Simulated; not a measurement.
# linear Ag chain: one bond drawn out

Aim: how does the conductance of a linear Ag chain fall as one bond is opened?

Program: an electronic-structure code. Level of theory: DFT PBE, plane waves, PAW; relaxation of a chain's period, in the first sound run; inputs show where later runs differ. Results are calculated unless marked as measured.

## (1) Starting point

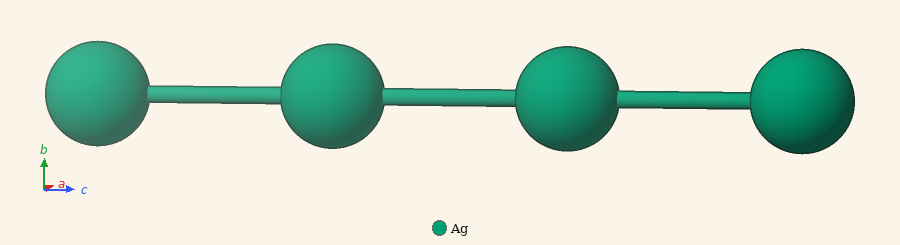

The starting structure, seen from the side, with the c axis across the page (silver teal). 1×1×3 cells are drawn. Some periodic images of atoms are drawn too.

The cell holds 1 atom: 1 Ag. Cell: a = 7.500 Å, b = 7.500 Å, c = 2.697 Å, α = 90.0°, β = 90.0°, γ = 90.0°. Vacuum lies along a and b. The structure's axis is c.

## (2) The relaxed wire

Band widths follow the bond lengths, so the chain is relaxed first. The atoms and the third cell vector are free; the box across stays fixed as vacuum. Moments are seeded so that a magnetic state can form if it lies lower. A Fermi-Dirac smearing is set since the result may be a metal. The pressure printed is a third of the stress's trace over the whole box, vacuum included; only the stress along the axis is relaxed.

The input, input.yaml:

```yaml
crystal:
  lattice:
    - [7.5, 0.0, 0.0]
    - [0.0, 7.5, 0.0]
    - [0.0, 0.0, 2.697]
  atoms:
    - { symbol: Ag, position: [0.5, 0.5, 0.0], spin: 0.5 }
magnetization:
  spin_polarized: true
kpoints:
  mp_grid: { grid: [1, 1, 30] }
scf:
  occupations: { method: fermi_dirac, width: 0.05 }
hamiltonian:
  xc: pbe
relax:
  cell: { fix: [a, b, alpha, beta, gamma] }
  max_steps: 60
```

The run is started by

```
$ dft run input.yaml --threads 4 --pin off --max-ram 8192MiB --backend cpu --events-out ev --progress --plain --runs-dir out
```

Numbers of over 12 decimals in the logs are rounded to 6 here.

Output:

```text
Engine: dft, x86_64-unknown-linux-gnu
Pseudopotentials: kind: paw
Pseudopotential: Ag, paw, valence charge 19, recommended cutoff 420 eV (normal), Ag.paw
Functional definition: PBE
  parameter kappa = 0.804
  parameter beta = 0.066725
  exchange = pbe_x(kappa = kappa, mu = beta*pi^2/3)
  correlation = pbe_c(beta = beta)
Crystal: 1 atoms, lattice volume = 151.706 Å³
Basis set: ecut = 420 eV, 3017 PW (Γ), exchange–correlation on 108×108×40 points (8 copies of the dense FFT grid, shifted against one another)
Bands: 14, of which v1, the nominal top of the filled ones, is band 10 counted from 1 (9 counted from 0)
Symmetry: 16 space group operations
Space group: P4/mmm (ITA 123), of the structure as read, at distance tolerance 5.3e-5 Å
Magnetic group: BNS 123.339 (UNI 999), of the structure as read, at distance tolerance 5.3e-5 Å
k-points: 16 of 30
Non-local potential: Ag, projectors of the file, l = 0: 3, l = 1: 2, l = 2: 2, l = 3: 1
PAW form: soft (Blöchl's): semilocal exchange-correlation on the pseudo side does not see the compensation charge
PAW one-centre angular grid: Ag, 590 points (default); XC on 64 Gauss nodes
Initial density: superposition of atomic densities (neutral atoms: chi_scale 0, normalization atom)
Starting moments: Σ|m| = 0.5 μB on 1 of 1 site
Initial wavefunctions: pseudopotential atomic-orbital guess
Functional: x = pbe(κ = 0.804, μ = 0.219515), c = pbe(β = 0.066725)
iter 1 solved again at ethr=3.23e-4 eV; its pass at ethr=3.10e-3 eV (dr2=6.13e-2 eV) is discarded
SCF iter   1: F=—  HF=-7589.186954 eV  |F-HF|=—  |Δ(HF+E_count)|=         —  Δρ=1.42e-2 (↑1.42e-2 ↓8.91e-3)  dr2=6.35e-2  dr2_m=1.79e-1  M=0.013 μB ∫|m|=0.036 μB  β_m=0.30  ethr=3.23e-4  ⟨swp⟩=1.0  Hψ=2863  notcnv=0
preconditioner: auto → Resta (q_TF=auto, 1.930 Å⁻¹)  ε∞=2.6  [insulator: Δε(μ)=0.210 eV  Ē_g=7.910 eV  σ=0.050 eV  W_gap=0.78  n_scr=20 (ndim 8)  ℏωp=10.0 eV  f_vac=0.721  D(μ)=0.29/eV (n_scr^D=0)  ε∞_Penn≈2.6  vacuum switching on, ρ_ref=4.5e-3 e/Å³]
spin=Collinear: Resta preconditioning applied to the charge; magnetization (m = ρ↑ − ρ↓) channel mixes plain (no charge-response kernel on spin).
SCF iter   2: F=—  HF=-7589.194725 eV  |F-HF|=—  |Δ(HF+E_count)|=   7.77e-3  Δρ=9.03e-3 (↑9.03e-3 ↓7.55e-3)  dr2=1.16e-2  dr2_m=9.29e-2  M=0.008 μB ∫|m|=0.027 μB  β_m=0.30  ethr=3.23e-4  ⟨swp⟩=2.4  Hψ=716  notcnv=0
SCF iter   3: F=—  HF=-7589.204281 eV  |F-HF|=—  |Δ(HF+E_count)|=   9.56e-3  Δρ=6.05e-3 (↑5.83e-3 ↓6.05e-3)  dr2=2.26e-3  dr2_m=4.81e-2  M=0.005 μB ∫|m|=0.020 μB  β_m=0.30  ethr=6.08e-5  ⟨swp⟩=2.0  Hψ=740  notcnv=0
SCF iter   4: F=—  HF=-7589.209906 eV  |F-HF|=—  |Δ(HF+E_count)|=   5.62e-3  Δρ=4.24e-3 (↑4.24e-3 ↓4.22e-3)  dr2=7.52e-5  dr2_m=2.49e-2  M=0.003 μB ∫|m|=0.016 μB  β_m=0.30  ethr=1.19e-5  ⟨swp⟩=2.4  Hψ=765  notcnv=0
SCF iter   5: F=—  HF=-7589.212539 eV  |F-HF|=—  |Δ(HF+E_count)|=   2.63e-3  Δρ=3.06e-3 (↑3.06e-3 ↓3.04e-3)  dr2=3.75e-5  dr2_m=1.29e-2  M=0.002 μB ∫|m|=0.012 μB  β_m=0.30  ethr=3.96e-7  ⟨swp⟩=2.0  Hψ=621  notcnv=0
SCF iter   6: F=—  HF=-7589.213885 eV  |F-HF|=—  |Δ(HF+E_count)|=   1.35e-3  Δρ=2.20e-3 (↑2.20e-3 ↓2.19e-3)  dr2=9.24e-7  dr2_m=6.69e-3  M=0.001 μB ∫|m|=0.009 μB  β_m=0.30  ethr=1.97e-7  ⟨swp⟩=2.0  Hψ=697  notcnv=0
SCF iter   7: F=—  HF=-7589.214578 eV  |F-HF|=—  |Δ(HF+E_count)|=   6.93e-4  Δρ=1.58e-3 (↑1.58e-3 ↓1.58e-3)  dr2=3.84e-7  dr2_m=3.48e-3  M=0.001 μB ∫|m|=0.007 μB  β_m=0.30  ethr=4.86e-9  ⟨swp⟩=3.3  Hψ=952  notcnv=0
Mixer restart at iter 7: flushing history
spin-set hold released at iteration 7 (site moments contracting): the magnetisation degrees of freedom join the quasi-Newton model from the next iteration; the mixer history was flushed
SCF iter   8: F=—  HF=-7589.214934 eV  |F-HF|=—  |Δ(HF+E_count)|=   3.56e-4  Δρ=1.14e-3 (↑1.14e-3 ↓1.14e-3)  dr2=2.18e-7  dr2_m=1.81e-3  M=0.001 μB ∫|m|=0.005 μB  β_m=0.65  ethr=2.02e-9  ⟨swp⟩=3.0  Hψ=910  notcnv=0
SCF iter   9: F=—  HF=-7589.215314 eV  |F-HF|=—  |Δ(HF+E_count)|=   3.80e-4  Δρ=1.54e-5 (↑1.40e-5 ↓1.54e-5)  dr2=1.04e-8  dr2_m=2.99e-7  M=-0.000 μB ∫|m|=0.000 μB  β_m=0.82  ethr=1.15e-9  ⟨swp⟩=3.4  Hψ=1026  notcnv=0
SCF iter  10: F=—  HF=-7589.215298 eV  |F-HF|=—  |Δ(HF+E_count)|=   1.65e-5  Δρ=5.91e-6 (↑5.91e-6 ↓4.25e-6)  dr2=6.12e-9  dr2_m=3.50e-8  M=-0.000 μB ∫|m|=0.000 μB  β_m=0.91  ethr=5.48e-11  ⟨swp⟩=4.1  Hψ=1334  notcnv=0
SCF iter  11: F=—  HF=-7589.215298 eV  |F-HF|=—  |Δ(HF+E_count)|=   7.95e-8  Δρ=2.42e-6 (↑1.78e-6 ↓2.42e-6)  dr2=2.17e-8  dr2_m=2.35e-10  M=-0.000 μB ∫|m|=0.000 μB  β_m=0.69  ethr=3.22e-11  ⟨swp⟩=3.5  Hψ=1258  notcnv=0
SCF iter  12: F=—  HF=-7589.215298 eV  |F-HF|=—  |Δ(HF+E_count)|=   6.40e-9  Δρ=2.18e-7 (↑2.18e-7 ↓1.83e-7)  dr2=3.16e-11  dr2_m=4.90e-11  M=-0.000 μB ∫|m|=0.000 μB  β_m=0.84  ethr=3.22e-11  ⟨swp⟩=3.1  Hψ=1187  notcnv=0
SCF iter  13: F=-7589.215298 eV  HF=-7589.215298 eV  |F-HF|=1.27e-11  |Δ(HF+E_count)|=  1.09e-10  Δρ=2.44e-8 (↑2.12e-8 ↓2.44e-8)  dr2=1.06e-12  dr2_m=3.28e-13  M=-0.000 μB ∫|m|=0.000 μB  ethr=1.00e-12  ⟨swp⟩=2.0  Hψ=881  notcnv=0
WARN: the starting moments were not kept: the SCF closed with an absolute magnetisation of 5.4e-7 μB, where they sum to 0.5 μB in size (1 site). That is at most 0.1 of that sum. Measured as dr2_m measures the in/out step, that magnetisation stands 6.5e-14 eV from none, at or under the dr2_threshold of 1.0e-7 eV: it is no larger than a step whose dr2_m would equal this threshold. The system may hold no moment; this SC [...]
SCF 1 converged in 13 iterations: F = -7589.215298 eV  dr2 = 1.06e-12
  greatest PAW one-centre occupation: 1.000 electrons in one spin orbital (limit 2), on the Ag atom at site 0 (counted from 0), in its partial waves of l = 0
relax step   1: F+E_penalty+E_count = -7589.21529763 eV  Δ(F+E_penalty+E_count) = +0.000e0 eV  max|allowed force component| = 0.000e0 eV/Å  Δτ_max = 0.0000 Å  P = -0.245 GPa  Ω = 151.706 Å³  fix = [a, b, alpha, beta, gamma]  reactions: a -0.140, b -0.140 GPa  (13 SCF iters, dr2 threshold 1.00e-7 eV, accepted)
Crystal: 1 atoms, lattice volume = 150.507 Å³
Basis set: ecut = 420 eV, 3009 PW (Γ), exchange–correlation on 108×108×40 points (8 copies of the dense FFT grid, shifted against one another)
Initial density: handed on by an earlier stage of this run
Starting moments: Σ|m| = 0.5 μB on 1 of 1 site; this step starts from the density that it was given
Initial wavefunctions: those handed on with the density
iter 1 solved again at ethr=1.43e-7 eV; its pass at ethr=3.10e-3 eV (dr2=2.73e-5 eV) is discarded
[...]
preconditioner: auto → Resta (q_TF=auto, 1.935 Å⁻¹)  ε∞=2.5  [insulator: Δε(μ)=0.333 eV  Ē_g=8.200 eV  σ=0.050 eV  W_gap=0.93  n_scr=20 (ndim 8)  ℏωp=10.1 eV  f_vac=0.729  D(μ)=0.18/eV (n_scr^D=0)  ε∞_Penn≈2.5  vacuum switching on, ρ_ref=4.9e-3 e/Å³]
spin=Collinear: Resta preconditioning applied to the charge; magnetization (m = ρ↑ − ρ↓) channel mixes plain (no charge-response kernel on spin).
SCF iter   2: F=—  HF=-7589.218878 eV  |F-HF|=—  |Δ(HF+E_count)|=   4.98e-6  Δρ=9.22e-5 (↑9.22e-5 ↓4.90e-5)  dr2=6.77e-6  dr2_m=5.31e-6  M=0.000 μB ∫|m|=0.000 μB  β_m=0.42  ethr=1.85e-7  ⟨swp⟩=2.3  Hψ=633  notcnv=0
SCF iter   3: F=—  HF=-7589.218880 eV  |F-HF|=—  |Δ(HF+E_count)|=   2.31e-6  Δρ=3.62e-5 (↑3.62e-5 ↓2.51e-5)  dr2=9.84e-7  dr2_m=9.63e-7  M=0.000 μB ∫|m|=0.000 μB  β_m=0.61  ethr=3.56e-8  ⟨swp⟩=2.3  Hψ=614  notcnv=0
iter 4 did not close the SCF: its close was put off for a magnetic moment that had not settled (scf_convergence_deferred on its scf_iter line)
SCF iter   4: F=-7589.218881 eV  HF=-7589.218881 eV  |F-HF|=5.35e-9  |Δ(HF+E_count)|=   8.19e-7  Δρ=2.51e-6 (↑2.51e-6 ↓2.11e-6)  dr2=3.39e-8  dr2_m=4.10e-9  M=0.000 μB ∫|m|=0.000 μB  β_m=0.81  ethr=5.26e-10  ⟨swp⟩=2.6  Hψ=1648  notcnv=0
iter 5 did not close the SCF: its close was put off for a magnetic moment that had not settled (scf_convergence_deferred on its scf_iter line)
SCF iter   5: F=-7589.218881 eV  HF=-7589.218881 eV  |F-HF|=9.09e-13  |Δ(HF+E_count)|=  6.44e-10  Δρ=4.23e-7 (↑3.34e-7 ↓4.23e-7)  dr2=7.33e-10  dr2_m=6.35e-11  M=0.000 μB ∫|m|=0.000 μB  β_m=0.90  ethr=1.78e-10  ⟨swp⟩=2.0  Hψ=1366  notcnv=0
SCF iter   6: F=-7589.218881 eV  HF=-7589.218881 eV  |F-HF|=1.00e-11  |Δ(HF+E_count)|=  1.66e-10  Δρ=7.22e-8 (↑7.22e-8 ↓5.29e-8)  dr2=1.71e-11  dr2_m=1.22e-12  M=0.000 μB ∫|m|=0.000 μB  ethr=3.86e-12  ⟨swp⟩=1.0  Hψ=1201  notcnv=0
the starting moments were not kept: the SCF closed with an absolute magnetisation of 3.3e-7 μB, where they sum to 0.5 μB in size (1 site). That is at most 0.1 of that sum. Measured as dr2_m measures the in/out step, that magnetisation stands 3.0e-14 eV from none, at or under the dr2_threshold of 1.0e-7 eV: it is no larger than a step whose dr2_m would equal this threshold.
SCF 3 converged in 6 iterations: F = -7589.218881 eV  dr2 = 1.71e-11
relax step   3: F+E_penalty+E_count = -7589.21888123 eV  Δ(F+E_penalty+E_count) = -9.219e-4 eV  max|allowed force component| = 0.000e0 eV/Å  Δτ_max = 0.0000 Å  P = -0.085 GPa  Ω = 149.237 Å³  energy of the carried Pulay correction = +1.530e-4 eV  fix = [a, b, alpha, beta, gamma]  reactions: a -0.141, b -0.141 GPa  (6 SCF iters, dr2 threshold 1.00e-7 eV, accepted)
Basis set: ecut = 420 eV, 3009 PW (Γ), exchange–correlation on 108×108×36 points (8 copies of the dense FFT grid, shifted against one another)
Initial wavefunctions: pseudopotential atomic-orbital guess (no wavefunctions were taken with the density)
iter 1 solved again at ethr=1.99e-7 eV; its pass at ethr=3.10e-3 eV (dr2=3.79e-5 eV) is discarded
SCF iter   1: F=—  HF=-7589.218720 eV  |F-HF|=—  |Δ(HF+E_count)|=         —  Δρ=1.15e-5 (↑1.14e-5 ↓1.15e-5)  dr2=1.30e-7  dr2_m=1.31e-12  M=-0.000 μB ∫|m|=0.000 μB  β_m=0.30  ethr=1.99e-7  ⟨swp⟩=3.0  Hψ=3502  notcnv=0
preconditioner: auto → Resta (q_TF=auto, 1.935 Å⁻¹)  ε∞=2.5  [insulator: Δε(μ)=0.335 eV  Ē_g=8.205 eV  σ=0.050 eV  W_gap=0.93  n_scr=20 (ndim 8)  ℏωp=10.1 eV  f_vac=0.728  D(μ)=0.18/eV (n_scr^D=0)  ε∞_Penn≈2.5  vacuum switching on, ρ_ref=4.9e-3 e/Å³]
spin=Collinear: Resta preconditioning applied to the charge; magnetization (m = ρ↑ − ρ↓) channel mixes plain (no charge-response kernel on spin).
SCF iter   2: F=—  HF=-7589.218717 eV  |F-HF|=—  |Δ(HF+E_count)|=   3.06e-6  Δρ=7.63e-6 (↑7.61e-6 ↓7.63e-6)  dr2=5.27e-8  dr2_m=6.61e-13  M=0.000 μB ∫|m|=0.000 μB  β_m=0.50  ethr=6.87e-10  ⟨swp⟩=2.7  Hψ=732  notcnv=0
SCF iter   3: F=—  HF=-7589.218717 eV  |F-HF|=—  |Δ(HF+E_count)|=   7.10e-8  Δρ=2.12e-6 (↑2.12e-6 ↓2.12e-6)  dr2=3.68e-9  dr2_m=8.38e-14  M=-0.000 μB ∫|m|=0.000 μB  β_m=0.54  ethr=2.77e-10  ⟨swp⟩=2.4  Hψ=700  notcnv=0
SCF iter   4: F=—  HF=-7589.218717 eV  |F-HF|=—  |Δ(HF+E_count)|=   8.23e-9  Δρ=2.60e-7 (↑2.60e-7 ↓2.60e-7)  dr2=9.29e-11  dr2_m=5.96e-15  M=-0.000 μB ∫|m|=0.000 μB  β_m=0.77  ethr=1.94e-11  ⟨swp⟩=2.0  Hψ=743  notcnv=0
SCF iter   5: F=-7589.218717 eV  HF=-7589.218717 eV  |F-HF|=9.09e-13  |Δ(HF+E_count)|=  6.44e-10  Δρ=2.23e-8 (↑2.22e-8 ↓2.23e-8)  dr2=1.78e-12  dr2_m=1.17e-16  M=-0.000 μB ∫|m|=0.000 μB  ethr=1.00e-12  ⟨swp⟩=5.4  Hψ=1679  notcnv=0
the starting moments were not kept: the SCF closed with an absolute magnetisation of 4.3e-9 μB, where they sum to 0.5 μB in size (1 site). That is at most 0.1 of that sum. Measured as dr2_m measures the in/out step, that magnetisation stands 3.9e-18 eV from none, at or under the dr2_threshold of 1.0e-11 eV: it is no larger than a step whose dr2_m would equal this threshold.
SCF 4 converged in 5 iterations: F = -7589.218717 eV  dr2 = 1.78e-12
relax step   4: F+E_penalty+E_count = -7589.21871660 eV  Δ(F+E_penalty+E_count) = +1.646e-4 eV  max|allowed force component| = 0.000e0 eV/Å  Δτ_max = 0.0000 Å  P = -0.085 GPa  Ω = 149.237 Å³  fix = [a, b, alpha, beta, gamma]  reactions: a -0.141, b -0.141 GPa  stress off target by 2.69e-2 GPa on what of the cell is left free  SCF on the basis re-selected at this cell (its energy is not comparable with the rows above)  (5 SCF iters)
basis re-selected at this cell: Δ(F+E_penalty+E_count) = +1.646e-4 eV, ΔP = +0.001 GPa vs the last step (what re-selecting the basis moved, of the pressure what is left beyond the Pulay correction that the steps carried, after the strain that the cell walked since its last selection, with what the two solves' SCF thresholds leave and, on support functions, any second-order correction that the steps lacked; it is no measure of the basis error at this ecutwfc). The dense FFT grid was sized anew with the basis: this SCF ran on 54×54×18 points, the steps before it on 54×54×20, so part of this shift can come from that change (see relax.cell in the input reference). [rest of the remark cut]
SCF converged after 5 iterations
Magnetization: -0.0000 μB (9.5000 up, 9.5000 down)
Absolute magnetization: 0.0000 μB (∫|ρ↑−ρ↓|, with the PAW one-centre terms)
Spin contamination: 0.0000 ħ² per cell (⟨S²⟩ above its minimum at these occupations)
Per-site moments (μB) at R_I (Å): [(-3.0012236446766246e-11, 1.094405)]
Free energy (F): -7589.218717 eV
Harris-Foulkes:  -7589.218717 eV  (|F-HF|=9.09e-13)
Internal energy: -7589.216731 eV  (E = F + TS)
E sigma→0 (E₀):  -7589.217724 eV
Entropy (-TS):   -0.001985 eV (-1.985 meV/atom)
Fermi energy:    -2.609558 eV
--- Per-component energies (eV) ---
  E_band       = -582.609351
  E_kinetic    = 528.410347
  E_local      = -6161.629927  (includes V_loc(G=0)·N_el)
  E_nonlocal   = 81.859226
  E_hartree    = 2808.261534
  E_xc         = -182.766158
  E_vxc        = -231.804094  (∫ρ·V_xc dr)
  E_paw        = -3904.525845  (= ΣΔE_a)
  E_vpaw       = -415.968395  (= ΣTr[D̂ρ^β])
  E_aug_tail   = 0.000317  (compensation charges beyond the density's cutoff)
  E_ewald      = -758.826224
  E_smearing   = -0.001985  (= −TS)
  E_closure    = -0.000000  (closes the sum)
  Σ components = -7589.218717   (vs F -7589.218717, Δ=0.00e0)
--- Forces (eV/Å), atoms counted from 1 ---
  atom   1  Ag     0.00000000     0.00000000     0.00000000
  max |Σ_I F_I| component: 2.52e-29 eV/Å
--- Stress (GPa, compression-positive) ---
       -0.140509      -0.000000      -0.000000
       -0.000000      -0.140509      -0.000000
       -0.000000      -0.000000       0.026945
  P = ⅓ Tr σ = -0.0847 GPa (-0.847 kbar)
--- Relaxed structure (3 steps of the walk, 3 accepted, 1 SCFs on fresh bases) ---
  F+E_penalty+E_count = -7589.21871660 eV   max|allowed force component| = 0.000e0 eV/Å   (the final SCF, on the basis selected at the relaxed cell)
  cell:  # Å, volume = 149.2370 Å³
    - [7.5, 0, 0]
    - [0, 7.5, 0]
    - [0, 0, 2.653102]
  atoms:
    - { symbol: Ag, position: [0.5, 0.5, 0] }
```

Elapsed: 6.1 s, on 4 threads of Intel Xeon Platinum 8375C at 2.90GHz (Ice Lake), shared host; peak memory 0.48 GiB; 17 s of CPU time.

Relaxation path:

| step | energy less that of the first step (eV) | largest force component (eV/Å) | pressure (GPa) | volume (Å³) |
| --- | --- | --- | --- | --- |
| 1 | 0.0000 | 0.0000 | -0.24 | 151.71 |
| 2 | -0.0027 | 0.0000 | -0.17 | 150.51 |
| 3 | -0.0036 | 0.0000 | -0.09 | 149.24 |
| 4* | -0.0034 | 0.0000 | -0.08 | 149.24 |

Relaxation steps marked * repeat the geometry before them on a plane-wave basis chosen anew for their cell, so energy and pressure can jump there.

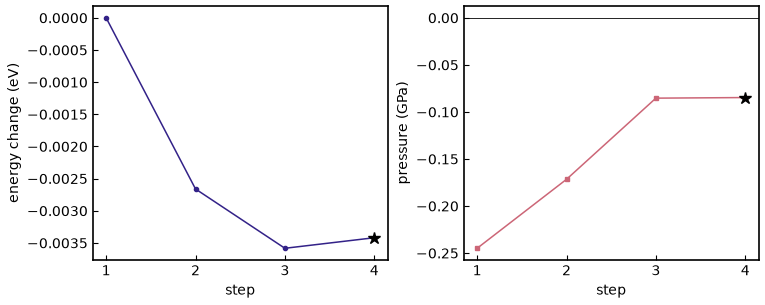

Energy and pressure along the relaxation. Stars mark steps on a basis chosen anew.

| cell as run | before | after | change |
| --- | --- | --- | --- |
| c (Å) | 2.697 | 2.653 | -1.6 % |

Final coordinates:

```
Ag
1.0
     7.50000    0.00000    0.00000
     0.00000    7.50000    0.00000
     0.00000    0.00000    2.65310
Ag
1
Direct
  0.50000 0.50000 0.00000
```

This step gave:

* energy at zero smearing: -7589.2177 eV
* cell length along the wire: 2.653 Å

The cell's length comes to 2.653 Å with no moment.

(Part 1 of 4 ends here.)

[Logs are printed without paths, hosts, clocks, repeated set-up lines and the standing remarks that a program may print on its own settings, such as how far it seeks lower states.]

[Hosts, paths, dates, database ids (printed as entryN), source tags and the programs' standing remarks are cut or masked in the printed files.]
